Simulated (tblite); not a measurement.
**C$_{5}$H$_{17}$B$_{2}$NSi: geometry relaxation (part 1 of 3)**

- system: C$_{5}$H$_{17}$B$_{2}$NSi
- method: GFN2-xTB geometry optimisation, gas phase (tblite 0.8.0)

It belongs to a series of runs on one base structure; here: H on N replaced by iPr.

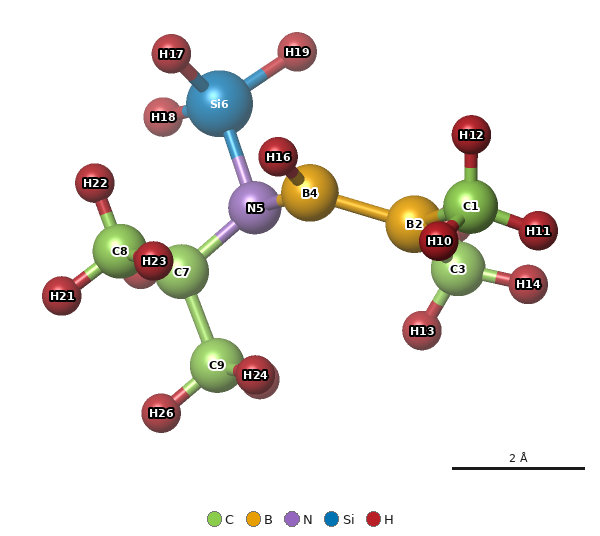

**Figure 1.** The input geometry (ball-and-stick view, seen at a tilt; atoms are numbered from 1 in the order of the input).

Input:
```
{"job": {"kind": "relax", "xc": "GFN2-xTB", "basis": "xTB"}, "charge": 0, "multiplicity": 1}
C      2.973200    -1.574300    -0.272700
B      1.929500    -0.354100    -0.307500
C      2.270200     0.972300    -1.099500
B      0.504300    -0.480000     0.531300
N     -0.502500     0.670400     0.534800
Si    -0.720100     1.269800     2.212800
C     -1.790600     0.383000    -0.150100
C     -2.484600    -0.901600     0.350200
C     -1.592600     0.334300    -1.666400
H      2.476800    -2.477500    -0.689800
H      3.863500    -1.332600    -0.873200
H      3.267000    -1.777800     0.777000
H      1.488100     1.133900    -1.877900
H      3.262900     0.907100    -1.586000
H      2.250500     1.848200    -0.404000
H      0.275700    -1.474200     1.161400
H     -1.130100     0.175000     3.103600
H     -1.729300     2.330700     2.241800
H      0.560400     1.819000     2.708700
H     -2.486100     1.227000     0.049700
H     -3.506500    -0.970600    -0.101400
H     -2.614500    -0.892000     1.449200
H     -1.915900    -1.806000     0.065500
H     -0.961200    -0.526000    -1.963100
H     -1.119800     1.283800    -2.010100
H     -2.589500     0.235000    -2.170900
```

The first line tells a small driver script what to run in tblite; the rest is the geometry in Å.

Hardware: 1 CPU thread, shared host.

Launched with:
```bash
OMP_NUM_THREADS=1 python <driver script> task.json out
```

Output:
```
step      E/eV     max force
  0    -720.32748    1.576
  1    -720.49579    1.132
  2    -720.61174    0.610
  3    -720.63951    0.355
  4    -720.66683    0.262
  5    -720.67746    0.274
  6    -720.70326    0.359
  7    -720.72036    0.353
  8    -720.73940    0.288
  9    -720.75445    0.279
 10    -720.76910    0.305
 11    -720.78174    0.366
 12    -720.79537    0.303
 13    -720.81068    0.348
 14    -720.82825    0.336
 15    -720.84970    0.471
 16    -720.87531    0.473
 17    -720.90028    0.306
 18    -720.92452    0.336
 19    -720.95240    0.386
 20    -720.98328    0.556
 21    -721.01726    0.507
 22    -721.05470    0.403
 23    -721.07710    0.681
 24    -721.10721    0.552
 25    -721.12885    0.316
 26    -721.15570    0.256
 27    -721.16967    0.261
 28    -721.19337    0.303
 29    -721.20752    0.264
 30    -721.22084    0.230
 31    -721.23355    0.285
 32    -721.24592    0.305
 33    -721.25516    0.179
 34    -721.26134    0.204
 35    -721.27132    0.252
 36    -721.28591    0.393
 37    -721.30489    0.405
 38    -721.32298    0.318
 39    -721.33890    0.283
 40    -721.35392    0.360
 41    -721.36945    0.366
 42    -721.38472    0.290
 43    -721.39882    0.235
 44    -721.41339    0.335
 45    -721.42955    0.381
 46    -721.44343    0.298
 47    -721.45295    0.236
 48    -721.46221    0.246
 49    -721.47272    0.331
 50    -721.48495    0.343
 51    -721.49748    0.264
 52    -721.50788    0.195
 53    -721.51557    0.261
 54    -721.52098    0.195
 55    -721.52639    0.156
 56    -721.53304    0.203
 57    -721.54070    0.315
 58    -721.55000    0.346
 59    -721.56209    0.260
 60    -721.57682    0.271
 61    -721.59266    0.287
 62    -721.60669    0.387
 63    -721.61798    0.301
 64    -721.62637    0.167
 65    -721.63268    0.171
 66    -721.63789    0.206
 67    -721.64376    0.229
 68    -721.65119    0.157
 69    -721.65854    0.165
 70    -721.66626    0.193
 71    -721.67575    0.232
 72    -721.68496    0.201
 73    -721.69190    0.168
 74    -721.69547    0.224
 75    -721.69962    0.170
 76    -721.70416    0.111
 77    -721.71237    0.146
 78    -721.71578    0.181
 79    -721.71995    0.116
 80    -721.72314    0.099
 81    -721.72631    0.101
 82    -721.72922    0.120
 83    -721.73239    0.131
 84    -721.73576    0.119
 85    -721.73969    0.139
 86    -721.74368    0.170
 87    -721.74690    0.176
 88    -721.74880    0.090
 89    -721.75054    0.112
 90    -721.75201    0.089
 91    -721.75351    0.057
 92    -721.75462    0.055
 93    -721.75574    0.070
 94    -721.75656    0.066
 95    -721.75729    0.055
 96    -721.75797    0.063
 97    -721.75874    0.053
 98    -721.75945    0.050
 99    -721.76003    0.053
100    -721.76055    0.045
101    -721.76116    0.053
102    -721.76187    0.070
103    -721.76261    0.055
104    -721.76326    0.048
105    -721.76382    0.043
106    -721.76436    0.050
107    -721.76491    0.052
108    -721.76544    0.064
109    -721.76595    0.051
110    -721.76645    0.045
111    -721.76697    0.048
112    -721.76754    0.050
113    -721.76821    0.063
114    -721.76900    0.062
115    -721.76986    0.051
116    -721.77061    0.046
117    -721.77121    0.045
118    -721.77177    0.047
119    -721.77242    0.046
120    -721.77323    0.055
121    -721.77415    0.054
122    -721.77504    0.051
123    -721.77582    0.056
124    -721.77651    0.061
125    -721.77720    0.065
126    -721.77791    0.063
127    -721.77842    0.068
128    -721.77905    0.055
129    -721.77961    0.047
130    -721.78021    0.048
131    -721.78083    0.047
132    -721.78144    0.042
133    -721.78193    0.038
134    -721.78241    0.041
135    -721.78295    0.041
136    -721.78348    0.037
137    -721.78386    0.043
138    -721.78409    0.034
139    -721.78432    0.033
140    -721.78465    0.036
141    -721.78513    0.040
142    -721.78562    0.055
143    -721.78613    0.058
144    -721.78671    0.051
145    -721.78734    0.046
146    -721.78783    0.050
147    -721.78815    0.052
148    -721.78834    0.038
149    -721.78850    0.023
150    -721.78865    0.023
151    -721.78879    0.026
152    -721.78893    0.030
153    -721.78910    0.029
154    -721.78927    0.024
155    -721.78942    0.017
156    -721.78956    0.022
157    -721.78971    0.023
158    -721.78987    0.025
159    -721.79003    0.027
160    -721.79017    0.024
161    -721.79029    0.023
162    -721.79039    0.016
163    -721.79047    0.016
164    -721.79054    0.020
165    -721.79059    0.017
166    -721.79064    0.014
167    -721.79067    0.012
168    -721.79069    0.013
169    -721.79071    0.009
```

Trajectory as extended XYZ (Å, eV, eV/Å), 19 of the 170 frames kept, from step=0 to step=169:
```
26
Properties=species:S:1:pos:R:3:forces:R:3 step=0 energy=-720.32748
C     2.9732   -1.5743   -0.2727   -0.3020   0.4450  -0.2640
B     1.9295   -0.3541   -0.3075    0.5000   0.0150   0.0760
C     2.2702    0.9723   -1.0995    0.2100  -0.0040  -0.1150
B     0.5043   -0.4800    0.5313   -0.9800   0.6880   0.2490
N    -0.5025    0.6704    0.5348   -0.3870  -0.9860   1.1670
Si   -0.7201    1.2698    2.2128    0.5260  -0.2480  -1.0430
C    -1.7906    0.3830   -0.1501    0.0280   0.0540   0.4160
C    -2.4846   -0.9016    0.3502   -0.5950  -0.2350  -0.1310
C    -1.5926    0.3343   -1.6664   -0.1360   0.1370  -0.5790
H     2.4768   -2.4775   -0.6898    0.5160   0.4610   0.4050
H     3.8635   -1.3326   -0.8732   -0.1880  -0.4530   0.3420
H     3.2670   -1.7778    0.7770   -0.1350  -0.0640  -0.7360
H     1.4881    1.1339   -1.8779    0.6560   0.1000   0.5910
H     3.2629    0.9071   -1.5860   -0.5610   0.3890   0.1200
H     2.2505    1.8482   -0.4040   -0.0410  -0.6540  -0.7340
H     0.2757   -1.4742    1.1614   -0.2710   0.3250  -0.1920
H    -1.1301    0.1750    3.1036   -0.0350   0.0960   0.2010
H    -1.7293    2.3307    2.2418   -0.0170  -0.0880  -0.1930
H     0.5604    1.8190    2.7087   -0.1440  -0.1670  -0.2270
H    -2.4861    1.2270    0.0497    0.3710  -0.2390   0.0590
H    -3.5065   -0.9706   -0.1014    0.8280   0.0250   0.2970
H    -2.6145   -0.8920    1.4492    0.1670   0.0400  -0.6510
H    -1.9159   -1.8060    0.0655   -0.2850   0.5310   0.1450
H    -0.9612   -0.5260   -1.9631   -0.2960   0.5340   0.1780
H    -1.1198    1.2838   -2.0101   -0.3060  -0.7930   0.2040
H    -2.5895    0.2350   -2.1709    0.8810   0.0880   0.4130
26
Properties=species:S:1:pos:R:3:forces:R:3 step=9 energy=-720.75445
C     2.9669   -1.5335   -0.2878   -0.0430   0.0600   0.0490
B     1.9602   -0.3080   -0.2672   -0.0790  -0.0210   0.0020
C     2.3056    0.9835   -1.1147   -0.0810  -0.1050   0.1260
B     0.4662   -0.4714    0.5668    0.0670  -0.0640  -0.1060
N    -0.5713    0.5631    0.6227    0.0260   0.0140  -0.1140
Si   -0.7017    1.2398    2.2026   -0.0070   0.0650   0.0030
C    -1.8164    0.3632   -0.1146    0.0610  -0.0170  -0.0110
C    -2.5395   -0.9164    0.3257    0.1580   0.1860  -0.0180
C    -1.5719    0.3322   -1.6312   -0.0200   0.0120   0.2070
H     2.4882   -2.4388   -0.6660   -0.0260   0.0810  -0.0030
H     3.8783   -1.3788   -0.8655   -0.0560   0.0040   0.0430
H     3.2525   -1.7788    0.7361    0.0560  -0.0090  -0.0150
H     1.5323    1.1561   -1.8646    0.0460   0.0030   0.0210
H     3.2711    0.9808   -1.6246   -0.1160  -0.0110   0.0980
H     2.2587    1.8497   -0.4547    0.0530   0.0750  -0.0700
H     0.1541   -1.4875    1.1029    0.1330  -0.0960  -0.2260
H    -1.1298    0.2599    3.2289    0.0310   0.1470   0.0670
H    -1.7251    2.2833    2.1019    0.0320  -0.0090  -0.0230
H     0.6081    1.7645    2.5860    0.0420  -0.0240  -0.0460
H    -2.4525    1.2329    0.1144   -0.0100  -0.1620  -0.0980
H    -3.5262   -0.9879   -0.1321    0.1200  -0.0080   0.0980
H    -2.6208   -0.8833    1.4104   -0.1980  -0.1760  -0.0720
H    -1.9337   -1.7764    0.0410   -0.1970   0.0080   0.0240
H    -0.9385   -0.5119   -1.9099   -0.0660   0.0850   0.0910
H    -1.0977    1.2510   -1.9696    0.0030  -0.0330   0.0630
H    -2.5381    0.2355   -2.1235    0.0720  -0.0060  -0.0900
26
Properties=species:S:1:pos:R:3:forces:R:3 step=19 energy=-720.95240
C     2.9625   -1.4683   -0.2395    0.0200   0.0230   0.0400
B     1.9805   -0.2291   -0.1642   -0.3060  -0.1510   0.1800
C     2.2937    1.0333   -1.0647   -0.0270  -0.1510   0.1170
B     0.4397   -0.5387    0.4838    0.2340  -0.1050  -0.0340
N    -0.6045    0.4371    0.6831    0.1860  -0.1140   0.1360
Si   -0.6138    1.2994    2.1701   -0.1060   0.0540   0.0220
C    -1.8563    0.2845   -0.0362    0.1100   0.0090  -0.0050
C    -2.6353   -0.9800    0.3331    0.0750   0.1920  -0.1190
C    -1.5244    0.3145   -1.5349   -0.0640  -0.0350   0.0990
H     2.4085   -2.3173   -0.6410    0.0330   0.0000  -0.0710
H     3.8504   -1.3329   -0.8494    0.0800   0.0320  -0.0530
H     3.2879   -1.7989    0.7436    0.0300   0.0250   0.1230
H     1.5260    1.1560   -1.8290    0.0760  -0.0600  -0.0440
H     3.2617    0.9503   -1.5521   -0.0030   0.1980  -0.1170
H     2.2633    1.9600   -0.4953    0.0490   0.0010   0.0750
H     0.1384   -1.6921    0.5705   -0.1800   0.1820  -0.2570
H    -1.0548    0.6345    3.4172    0.0410  -0.1630  -0.0750
H    -1.6587    2.2861    1.9192    0.0330   0.3260   0.0460
H     0.7639    1.7010    2.3781    0.1680   0.1810   0.0200
H    -2.4730    1.1692    0.1831   -0.0420  -0.1690   0.0520
H    -3.5780   -0.9168   -0.2020   -0.1290  -0.3290   0.1000
H    -2.8139   -1.0449    1.4094    0.0180   0.1190  -0.2260
H    -2.0722   -1.8597    0.0211   -0.2110   0.0740   0.0030
H    -0.8633   -0.5204   -1.7627   -0.0390   0.0530  -0.1000
H    -1.0225    1.2475   -1.7918    0.0200  -0.1080   0.0960
H    -2.4268    0.2481   -2.1362   -0.0650  -0.0850  -0.0070
26
Properties=species:S:1:pos:R:3:forces:R:3 step=28 energy=-721.19337
C     2.9962   -1.4496   -0.1834    0.0390   0.0060   0.0020
B     1.9776   -0.2504   -0.0752   -0.2440  -0.0440   0.0790
C     2.2721    1.0147   -0.9937    0.0020  -0.0260   0.0250
B     0.4108   -0.5860    0.4139    0.1860   0.0690  -0.2290
N    -0.6303    0.3170    0.7781    0.1350  -0.0740  -0.0440
Si   -0.5473    1.4012    2.1298   -0.0780  -0.1590  -0.0290
C    -1.8678    0.2037    0.0038    0.0240   0.0670   0.0370
C    -2.7057   -1.0386    0.3232    0.0310   0.1350  -0.0380
C    -1.5045    0.2904   -1.4840   -0.1290  -0.0410   0.0200
H     2.4430   -2.2689   -0.6407    0.1170  -0.1200   0.0200
H     3.8632   -1.2565   -0.8059    0.1620   0.0090   0.0000
H     3.3432   -1.8147    0.7781    0.0300  -0.0730   0.0800
H     1.5209    1.0977   -1.7782   -0.0700   0.0330   0.0450
H     3.2354    0.9793   -1.4958    0.1130  -0.0360  -0.0040
H     2.2387    1.9508   -0.4399   -0.1260   0.0010   0.0770
H     0.0398   -1.6461    0.0066   -0.0290   0.1620  -0.0050
H    -0.9742    0.7182    3.3630   -0.0350  -0.0480   0.0300
H    -1.4849    2.5069    1.9117    0.0360   0.0370  -0.1040
H     0.8324    1.8298    2.3047    0.0970   0.0550  -0.0740
H    -2.4711    1.0822    0.2522   -0.1440   0.0390  -0.0070
H    -3.6565   -0.9854   -0.2022   -0.0220   0.0570  -0.0250
H    -2.9110   -1.0559    1.3943    0.1100  -0.2000  -0.1170
H    -2.2035   -1.9495   -0.0025    0.0010   0.1200   0.2410
H    -0.8530   -0.5338   -1.7662   -0.0150   0.0660   0.0440
H    -0.9849    1.2296   -1.6819   -0.0980  -0.1300   0.0140
H    -2.3996    0.2362   -2.0966   -0.0950   0.0970  -0.0390
26
Properties=species:S:1:pos:R:3:forces:R:3 step=38 energy=-721.32298
C     3.1045   -1.4928   -0.1251   -0.1030   0.0670   0.0260
B     2.0022   -0.3527   -0.0770   -0.1920   0.1130   0.1100
C     2.2568    0.9632   -0.9300    0.0170   0.1110  -0.0960
B     0.3996   -0.5687    0.2928    0.0780  -0.0430  -0.1900
N    -0.6156    0.3370    0.7109    0.1120  -0.2300  -0.0150
Si   -0.5001    1.4008    2.0870   -0.0440  -0.1890  -0.2520
C    -1.9106    0.2321    0.0176    0.0820   0.0320   0.0570
C    -2.7051   -1.0253    0.3609    0.0630  -0.0010  -0.0210
C    -1.6415    0.3188   -1.4888   -0.0010   0.0040   0.0440
H     2.6752   -2.3608   -0.6258   -0.0070  -0.0260   0.0350
H     3.9988   -1.2225   -0.6844    0.0530   0.0080   0.1390
H     3.3969   -1.8382    0.8656    0.0650   0.0130  -0.0340
H     1.5129    1.0760   -1.7148   -0.1570  -0.0760  -0.0470
H     3.2202    1.0293   -1.4269    0.1800  -0.0420   0.0720
H     2.1342    1.8513   -0.3110    0.0380  -0.0160   0.0810
H    -0.0079   -1.5135   -0.3084    0.0330  -0.0220   0.0580
H    -0.9801    0.6663    3.2721    0.0560   0.1140   0.0110
H    -1.3634    2.5503    1.8149   -0.1100   0.0640   0.0120
H     0.8731    1.8712    2.2189    0.0800  -0.1000   0.0460
H    -2.5213    1.0900    0.3167    0.0150   0.1010  -0.0130
H    -3.6508   -0.9878   -0.1791    0.0320  -0.1210   0.1150
H    -2.8957   -1.0978    1.4309   -0.0150   0.0970  -0.0670
H    -2.1494   -1.9068    0.0570   -0.0640  -0.0690  -0.0300
H    -1.0213   -0.5184   -1.7937   -0.0280   0.0120  -0.0550
H    -1.0817    1.2319   -1.6810   -0.1490   0.0230  -0.1410
H    -2.5513    0.2898   -2.0861   -0.0380   0.1770   0.1540
```

The GFN2-xTB geometry optimisation behind this (26 atoms in its input) took 1.9 s on one thread of Arm Neoverse V1, with a peak memory of 0.19 GiB. The machine was shared, so the time is rough.
